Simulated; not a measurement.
# Run report: C2H12BNSi2, geometry relaxation (part 4 of 4)

C2H12BNSi2; RKS PBE0-D4/def2-TZVP.

Geometry of the input (Å):
```
B  -0.9090  -0.0247  -0.2581
C  -1.0522  -0.8219  -1.6130
C  -1.7958  -0.4586  0.9735
N  -0.0476  1.1219  -0.1716
Si 0.8774  1.6025  -1.5757
Si 0.0416  2.0108  1.3318
H  -0.1919  -0.7690  -2.2858
H  -1.9071  -0.4153  -2.1696
H  -1.2757  -1.8772  -1.4399
H  -2.7830  0.0126  0.8772
H  -1.9728  -1.5366  0.9849
H  -1.4115  -0.1731  1.9566
H  1.8682  0.5591  -1.9493
H  -0.0081  1.8519  -2.7419
H  1.6068  2.8535  -1.2514
H  0.9225  3.1878  1.1294
H  -1.3012  2.4837  1.7559
H  0.6124  1.1726  2.4188
```

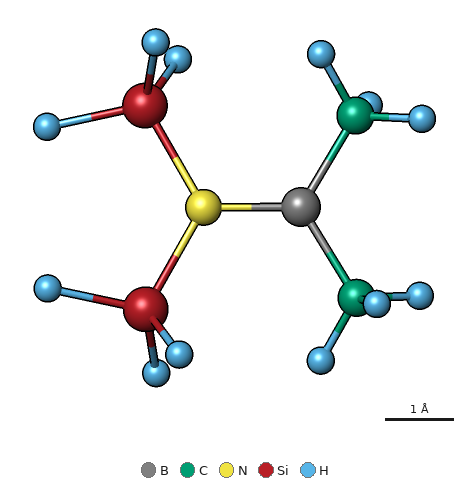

Fig. 1: The geometry at step 39 of the log (ball-and-stick view, seen at a tilt).

### Trajectory as extended XYZ, continued
```
18
Properties=species:S:1:pos:R:3:forces:R:3 step=33 energy=-20183.97543 accepted=F
B    -0.9542    0.0233   -0.2675    0.1008  -0.1305   0.0504
C    -1.1002   -0.7790   -1.6197   -0.1171  -0.0694  -0.2131
C    -1.8229   -0.4496    0.9622   -0.2679  -0.2260   0.1931
N    -0.0452    1.1285   -0.1655   -0.0455   0.0665  -0.0085
Si    0.8528    1.6224   -1.5843    0.0004   0.0020   0.0222
Si    0.1143    1.9743    1.3587    0.0229  -0.0154  -0.0169
H    -0.1933   -0.8296   -2.2416   -0.1939   0.0140   0.1280
H    -1.8777   -0.2904   -2.2367    0.1924  -0.1325   0.1261
H    -1.4491   -1.8070   -1.4420    0.0819   0.2200  -0.0557
H    -2.8471   -0.7104    0.6200    0.4623   0.1098   0.2185
H    -1.3873   -1.3945    1.3609   -0.2173   0.4626  -0.1726
H    -1.9103    0.2580    1.8052   -0.0011  -0.2817  -0.2631
H     1.8621    0.6015   -1.9717   -0.0101  -0.0003  -0.0062
H    -0.0603    1.8507   -2.7346    0.0191  -0.0066   0.0163
H     1.5614    2.8895   -1.2742   -0.0128  -0.0010  -0.0040
H     1.1780    3.0005    1.2117   -0.0157  -0.0128   0.0015
H    -1.1528    2.6516    1.7436    0.0198  -0.0085  -0.0041
H     0.5046    1.0402    2.4470   -0.0183   0.0097  -0.0117
18
Properties=species:S:1:pos:R:3:forces:R:3 step=34 energy=-20183.98842
B    -0.9394    0.0126   -0.2637    0.0777  -0.0515   0.0140
C    -1.0996   -0.7833   -1.6184   -0.0132   0.0775   0.0002
C    -1.8151   -0.4512    0.9628   -0.0514   0.0175  -0.0112
N    -0.0372    1.1249   -0.1650   -0.0412   0.0068  -0.0237
Si    0.8680    1.6157   -1.5792    0.0207  -0.0159   0.0137
Si    0.1046    1.9809    1.3536    0.0034  -0.0055   0.0023
H    -0.2326   -0.7695   -2.2845    0.0009  -0.0062   0.0074
H    -1.9299   -0.3322   -2.1783    0.0045  -0.0234  -0.0191
H    -1.3771   -1.8258   -1.4467   -0.0076  -0.0086   0.0108
H    -2.8446   -0.6300    0.6331    0.0135  -0.0140   0.0235
H    -1.4474   -1.4210    1.3210    0.0059   0.0222  -0.0105
H    -1.8551    0.2196    1.8243    0.0009  -0.0102  -0.0041
H     1.8587    0.5802   -1.9765    0.0128   0.0214   0.0196
H    -0.0332    1.8570   -2.7312   -0.0443   0.0113  -0.0329
H     1.5824    2.8789   -1.2661    0.0103  -0.0215   0.0048
H     1.1492    3.0251    1.2042    0.0038  -0.0161   0.0070
H    -1.1725    2.6382    1.7311   -0.0187   0.0196  -0.0049
H     0.4937    1.0598    2.4513    0.0223  -0.0035   0.0031
18
Properties=species:S:1:pos:R:3:forces:R:3 step=35 energy=-20183.99105
B    -0.9460    0.0128   -0.2664   -0.0047   0.0430  -0.0111
C    -1.1022   -0.7800   -1.6215    0.0085  -0.0226  -0.0057
C    -1.8228   -0.4451    0.9615    0.0107  -0.0088   0.0058
N    -0.0463    1.1269   -0.1694   -0.0017  -0.0053   0.0093
Si    0.8583    1.6209   -1.5831   -0.0004  -0.0027   0.0172
Si    0.1103    1.9693    1.3559   -0.0015   0.0071  -0.0149
H    -0.2208   -0.7864   -2.2689   -0.0027   0.0014  -0.0021
H    -1.9136   -0.3223   -2.2026    0.0019  -0.0048  -0.0014
H    -1.3981   -1.8179   -1.4479   -0.0064   0.0044  -0.0036
H    -2.8332   -0.7061    0.6322   -0.0011  -0.0052   0.0027
H    -1.3959   -1.3701    1.3695   -0.0014   0.0008   0.0041
H    -1.9125    0.2595    1.7916   -0.0038  -0.0001  -0.0025
H     1.8610    0.5949   -1.9738   -0.0096  -0.0013  -0.0083
H    -0.0498    1.8634   -2.7339    0.0138  -0.0073   0.0083
H     1.5753    2.8804   -1.2640   -0.0083   0.0073  -0.0029
H     1.1760    2.9923    1.2152    0.0095  -0.0015   0.0020
H    -1.1554    2.6535    1.7309    0.0087  -0.0075   0.0086
H     0.4889    1.0341    2.4465   -0.0116   0.0032  -0.0053
18
Properties=species:S:1:pos:R:3:forces:R:3 step=36 energy=-20183.99108
B    -0.9532    0.0171   -0.2698   -0.0192   0.0406  -0.0164
C    -1.1053   -0.7776   -1.6241    0.0087  -0.0354  -0.0248
C    -1.8254   -0.4419    0.9608   -0.0510  -0.1135   0.0825
N    -0.0540    1.1318   -0.1726    0.0099  -0.0083   0.0201
Si    0.8528    1.6254   -1.5846   -0.0181   0.0027  -0.0028
Si    0.1152    1.9630    1.3573    0.0058  -0.0011   0.0037
H    -0.2141   -0.7989   -2.2589   -0.0208   0.0017   0.0054
H    -1.9019   -0.3105   -2.2192    0.0167  -0.0103   0.0128
H    -1.4188   -1.8108   -1.4504    0.0033   0.0207  -0.0081
H    -2.8196   -0.7733    0.6307    0.1395   0.0501   0.0586
H    -1.3478   -1.3295    1.4090   -0.0824   0.1355  -0.0524
H    -1.9603    0.2897    1.7655    0.0017  -0.0794  -0.0746
H     1.8628    0.6048   -1.9704   -0.0044  -0.0009  -0.0014
H    -0.0543    1.8551   -2.7393    0.0178  -0.0047   0.0138
H     1.5582    2.8924   -1.2693   -0.0052   0.0050  -0.0013
H     1.2085    2.9593    1.2293   -0.0093  -0.0033  -0.0031
H    -1.1368    2.6722    1.7344    0.0195  -0.0057  -0.0017
H     0.4672    1.0118    2.4434   -0.0125   0.0062  -0.0103
18
Properties=species:S:1:pos:R:3:forces:R:3 step=37 energy=-20183.99210
B    -0.9538    0.0184   -0.2703    0.0086   0.0074  -0.0004
C    -1.1041   -0.7792   -1.6236   -0.0009  -0.0123  -0.0116
C    -1.8250   -0.4424    0.9606   -0.0172  -0.0288   0.0152
N    -0.0533    1.1316   -0.1719   -0.0001  -0.0013   0.0091
Si    0.8533    1.6255   -1.5838   -0.0096   0.0010   0.0002
Si    0.1154    1.9639    1.3574    0.0000   0.0017  -0.0022
H    -0.2158   -0.7962   -2.2617   -0.0065   0.0026   0.0022
H    -1.9051   -0.3177   -2.2162    0.0045  -0.0037   0.0017
H    -1.4115   -1.8136   -1.4484    0.0008   0.0081  -0.0014
H    -2.8214   -0.7566    0.6320    0.0317   0.0109   0.0163
H    -1.3609   -1.3371    1.3986   -0.0165   0.0353  -0.0106
H    -1.9502    0.2812    1.7708   -0.0010  -0.0161  -0.0182
H     1.8625    0.6043   -1.9698   -0.0012  -0.0003  -0.0008
H    -0.0523    1.8555   -2.7390    0.0083  -0.0034   0.0079
H     1.5584    2.8926   -1.2685   -0.0032   0.0040  -0.0012
H     1.2045    2.9640    1.2264   -0.0007  -0.0041  -0.0002
H    -1.1370    2.6709    1.7353    0.0085  -0.0029  -0.0002
H     0.4693    1.0147    2.4440   -0.0055   0.0019  -0.0057
18
Properties=species:S:1:pos:R:3:forces:R:3 step=38 energy=-20183.99254
B    -0.9546    0.0185   -0.2720   -0.0071  -0.0056   0.0021
C    -1.1042   -0.7799   -1.6252    0.0057   0.0011  -0.0039
C    -1.8269   -0.4400    0.9594    0.0018   0.0017   0.0012
N    -0.0534    1.1306   -0.1716    0.0020   0.0063  -0.0040
Si    0.8505    1.6279   -1.5839    0.0044  -0.0019   0.0045
Si    0.1189    1.9593    1.3588    0.0022  -0.0025  -0.0001
H    -0.2172   -0.7941   -2.2649   -0.0016   0.0014   0.0000
H    -1.9076   -0.3211   -2.2165   -0.0004  -0.0019   0.0007
H    -1.4082   -1.8148   -1.4491   -0.0011   0.0001   0.0012
H    -2.8151   -0.7754    0.6317   -0.0020  -0.0032  -0.0003
H    -1.3498   -1.3175    1.4152   -0.0009   0.0021   0.0019
H    -1.9686    0.2941    1.7565   -0.0004   0.0001  -0.0019
H     1.8661    0.6119   -1.9674    0.0000   0.0032   0.0000
H    -0.0545    1.8498   -2.7401   -0.0024  -0.0008   0.0002
H     1.5465    2.9007   -1.2707   -0.0021   0.0009  -0.0004
H     1.2193    2.9472    1.2326    0.0019  -0.0018   0.0001
H    -1.1262    2.6791    1.7352    0.0013   0.0012  -0.0013
H     0.4581    1.0037    2.4439   -0.0010  -0.0002   0.0001
18
Properties=species:S:1:pos:R:3:forces:R:3 step=39 energy=-20183.99297
B    -0.9602    0.0206   -0.2765   -0.0006  -0.0365   0.0112
C    -1.1040   -0.7814   -1.6284    0.0021   0.0142   0.0020
C    -1.8335   -0.4338    0.9564   -0.0074  -0.0113   0.0358
N    -0.0555    1.1290   -0.1722    0.0020   0.0124  -0.0135
Si    0.8433    1.6341   -1.5847    0.0162   0.0053   0.0096
Si    0.1290    1.9466    1.3622    0.0052   0.0104   0.0023
H    -0.2181   -0.7892   -2.2696    0.0003   0.0006   0.0006
H    -1.9127   -0.3319   -2.2194   -0.0048  -0.0024  -0.0010
H    -1.3986   -1.8184   -1.4487   -0.0009  -0.0025   0.0022
H    -2.8025   -0.8245    0.6302    0.0300   0.0093   0.0137
H    -1.3224   -1.2701    1.4551   -0.0318   0.0434  -0.0258
H    -2.0166    0.3260    1.7228    0.0037  -0.0337  -0.0300
H     1.8764    0.6333   -1.9627   -0.0046   0.0052  -0.0011
H    -0.0636    1.8384   -2.7420   -0.0048  -0.0012  -0.0054
H     1.5179    2.9197   -1.2749   -0.0027  -0.0040  -0.0007
H     1.2584    2.9036    1.2473   -0.0039  -0.0093   0.0021
H    -1.0974    2.7018    1.7323    0.0040  -0.0053   0.0010
H     0.4330    0.9761    2.4447   -0.0021   0.0054  -0.0028
18
Properties=species:S:1:pos:R:3:forces:R:3 step=40 energy=-20183.99301
B    -0.9564    0.0165   -0.2760   -0.0695   0.0213  -0.0170
C    -1.1026   -0.7832   -1.6290    0.0223   0.0030   0.0112
C    -1.8371   -0.4306    0.9545    0.0181  -0.0158   0.0358
N    -0.0572    1.1296   -0.1730    0.0284  -0.0088  -0.0060
Si    0.8402    1.6380   -1.5850    0.0128   0.0035   0.0034
Si    0.1341    1.9419    1.3633    0.0071   0.0002   0.0117
H    -0.2216   -0.7815   -2.2771    0.0000  -0.0045  -0.0016
H    -1.9205   -0.3408   -2.2128   -0.0012   0.0010   0.0088
H    -1.3863   -1.8231   -1.4485    0.0003  -0.0068  -0.0008
H    -2.7961   -0.8418    0.6259    0.0185   0.0051   0.0046
H    -1.3188   -1.2484    1.4748   -0.0271   0.0255  -0.0125
H    -2.0398    0.3404    1.7044    0.0090  -0.0270  -0.0264
H     1.8808    0.6441   -1.9607   -0.0013   0.0061   0.0024
H    -0.0665    1.8317   -2.7441   -0.0072   0.0038  -0.0062
H     1.5040    2.9300   -1.2774   -0.0029  -0.0069   0.0000
H     1.2783    2.8822    1.2543   -0.0123  -0.0048  -0.0002
H    -1.0838    2.7103    1.7345    0.0057   0.0019  -0.0043
H     0.4223    0.9647    2.4439   -0.0006   0.0032  -0.0030
18
Properties=species:S:1:pos:R:3:forces:R:3 step=41 energy=-20183.99327
B    -0.9591    0.0184   -0.2770   -0.0172  -0.0069  -0.0017
C    -1.1023   -0.7841   -1.6284    0.0072   0.0100   0.0042
C    -1.8379   -0.4301    0.9542    0.0051   0.0009   0.0144
N    -0.0551    1.1279   -0.1729    0.0054   0.0008  -0.0077
Si    0.8405    1.6387   -1.5851    0.0087   0.0019   0.0032
Si    0.1349    1.9412    1.3632    0.0069   0.0001   0.0082
H    -0.2213   -0.7817   -2.2764   -0.0008  -0.0013   0.0004
H    -1.9214   -0.3445   -2.2127   -0.0011  -0.0025   0.0028
H    -1.3839   -1.8244   -1.4462    0.0000  -0.0034   0.0007
H    -2.7973   -0.8394    0.6260    0.0039   0.0010   0.0014
H    -1.3212   -1.2491    1.4726   -0.0093   0.0106  -0.0069
H    -2.0390    0.3395    1.7051    0.0038  -0.0117  -0.0117
H     1.8815    0.6463   -1.9631   -0.0008   0.0028   0.0008
H    -0.0676    1.8341   -2.7431   -0.0043   0.0019  -0.0031
H     1.5041    2.9302   -1.2759   -0.0021  -0.0037  -0.0001
H     1.2787    2.8815    1.2542   -0.0069  -0.0032   0.0000
H    -1.0827    2.7105    1.7326    0.0020   0.0017  -0.0028
H     0.4222    0.9650    2.4448   -0.0007   0.0011  -0.0021
18
Properties=species:S:1:pos:R:3:forces:R:3 step=42 energy=-20183.99335
B    -0.9595    0.0185   -0.2774   -0.0007  -0.0005   0.0003
C    -1.1011   -0.7857   -1.6275    0.0007   0.0003  -0.0011
C    -1.8397   -0.4283    0.9532    0.0012   0.0010   0.0013
N    -0.0542    1.1271   -0.1733    0.0001   0.0001   0.0004
Si    0.8404    1.6403   -1.5853    0.0005   0.0002  -0.0009
Si    0.1365    1.9394    1.3634   -0.0006   0.0001   0.0002
H    -0.2230   -0.7774   -2.2792   -0.0005   0.0004  -0.0002
H    -1.9268   -0.3543   -2.2084   -0.0004  -0.0013   0.0007
H    -1.3734   -1.8282   -1.4426    0.0005  -0.0005   0.0002
H    -2.7996   -0.8358    0.6242   -0.0006  -0.0004  -0.0004
H    -1.3257   -1.2480    1.4721   -0.0009   0.0003  -0.0006
H    -2.0400    0.3416    1.7032   -0.0001   0.0000  -0.0002
H     1.8821    0.6498   -1.9655    0.0003   0.0000  -0.0002
H    -0.0691    1.8371   -2.7423    0.0001   0.0003   0.0005
H     1.5030    2.9316   -1.2743   -0.0004   0.0003   0.0002
H     1.2819    2.8774    1.2555    0.0008  -0.0005   0.0002
H    -1.0792    2.7124    1.7311    0.0001   0.0002  -0.0002
H     0.4203    0.9624    2.4449   -0.0002  -0.0001  -0.0003
18
Properties=species:S:1:pos:R:3:forces:R:3 step=43 energy=-20183.99339
B    -0.9602    0.0187   -0.2783    0.0101   0.0018   0.0025
C    -1.0998   -0.7877   -1.6271   -0.0049  -0.0043  -0.0060
C    -1.8424   -0.4255    0.9517   -0.0022   0.0000  -0.0018
N    -0.0535    1.1262   -0.1737   -0.0042   0.0007   0.0038
Si    0.8394    1.6428   -1.5855   -0.0030  -0.0005  -0.0031
Si    0.1393    1.9364    1.3639   -0.0015  -0.0026  -0.0015
H    -0.2257   -0.7709   -2.2840   -0.0027   0.0005   0.0010
H    -1.9343   -0.3668   -2.2033    0.0031  -0.0023   0.0013
H    -1.3597   -1.8330   -1.4390    0.0016   0.0046  -0.0004
H    -2.7996   -0.8386    0.6221   -0.0011   0.0000   0.0001
H    -1.3269   -1.2399    1.4773    0.0012  -0.0010   0.0004
H    -2.0479    0.3481    1.6964   -0.0012   0.0015   0.0020
H     1.8842    0.6562   -1.9671    0.0004  -0.0008  -0.0001
H    -0.0713    1.8381   -2.7421    0.0017  -0.0004   0.0017
H     1.4976    2.9360   -1.2735    0.0009   0.0013   0.0005
H     1.2919    2.8658    1.2595    0.0012   0.0013  -0.0004
H    -1.0718    2.7178    1.7296    0.0009   0.0001  -0.0002
H     0.4138    0.9563    2.4450   -0.0003   0.0000   0.0003
18
Properties=species:S:1:pos:R:3:forces:R:3 step=44 energy=-20183.99339
B    -0.9600    0.0185   -0.2786    0.0054   0.0041   0.0003
C    -1.0994   -0.7886   -1.6270   -0.0031  -0.0028  -0.0046
C    -1.8436   -0.4245    0.9510   -0.0009  -0.0009  -0.0014
N    -0.0535    1.1261   -0.1739   -0.0029  -0.0022   0.0044
Si    0.8388    1.6440   -1.5856   -0.0005  -0.0004  -0.0016
Si    0.1407    1.9350    1.3642   -0.0018   0.0017  -0.0027
H    -0.2278   -0.7671   -2.2871   -0.0021  -0.0001   0.0008
H    -1.9385   -0.3730   -2.2003    0.0028  -0.0015   0.0017
H    -1.3527   -1.8353   -1.4377    0.0012   0.0034  -0.0002
H    -2.7994   -0.8404    0.6208   -0.0008   0.0000  -0.0002
H    -1.3274   -1.2363    1.4799    0.0011  -0.0012   0.0008
H    -2.0520    0.3508    1.6931   -0.0006   0.0014   0.0013
H     1.8850    0.6588   -1.9673   -0.0002  -0.0007  -0.0003
H    -0.0719    1.8385   -2.7421    0.0010  -0.0002   0.0011
H     1.4955    2.9379   -1.2729    0.0001   0.0008  -0.0001
H     1.2963    2.8608    1.2610    0.0016  -0.0007   0.0004
H    -1.0676    2.7211    1.7288   -0.0004  -0.0013   0.0006
H     0.4106    0.9536    2.4453    0.0001   0.0005  -0.0005
18
Properties=species:S:1:pos:R:3:forces:R:3 step=45 energy=-20183.99340
B    -0.9599    0.0186   -0.2788    0.0020   0.0025  -0.0006
C    -1.0993   -0.7887   -1.6271   -0.0007  -0.0006  -0.0019
C    -1.8439   -0.4243    0.9507   -0.0005  -0.0006  -0.0012
N    -0.0534    1.1261   -0.1738   -0.0014  -0.0011   0.0028
Si    0.8388    1.6442   -1.5855   -0.0007  -0.0003  -0.0013
Si    0.1409    1.9350    1.3643    0.0000  -0.0010  -0.0006
H    -0.2290   -0.7650   -2.2887   -0.0008  -0.0002   0.0002
H    -1.9406   -0.3756   -2.1988    0.0009  -0.0004   0.0009
H    -1.3493   -1.8360   -1.4371    0.0004   0.0009   0.0002
H    -2.7993   -0.8409    0.6203   -0.0003  -0.0001  -0.0002
H    -1.3276   -1.2353    1.4806    0.0008  -0.0008   0.0006
H    -2.0533    0.3516    1.6921   -0.0002   0.0010   0.0010
H     1.8850    0.6590   -1.9674    0.0000   0.0000   0.0001
H    -0.0720    1.8388   -2.7419    0.0003   0.0000   0.0001
H     1.4952    2.9383   -1.2728    0.0004  -0.0001   0.0001
H     1.2982    2.8589    1.2618   -0.0003   0.0005  -0.0001
H    -1.0668    2.7221    1.7286    0.0003   0.0001  -0.0002
H     0.4092    0.9532    2.4453   -0.0001   0.0000   0.0002
```

Run time: the PBE0-D4/def2-TZVP relaxation behind this (18 atoms in its input) took 69 s of wall time on one NVIDIA H100 GPU, with 4 threads of AMD EPYC 7R13. The command was `dft run in.yaml --threads 4 --pin off --events-out ev --progress --plain --max-ram 66560MiB --backend cuda --devices 0, --max-vram 37GiB`. The host and GPU were shared with other jobs. The program was a development build.
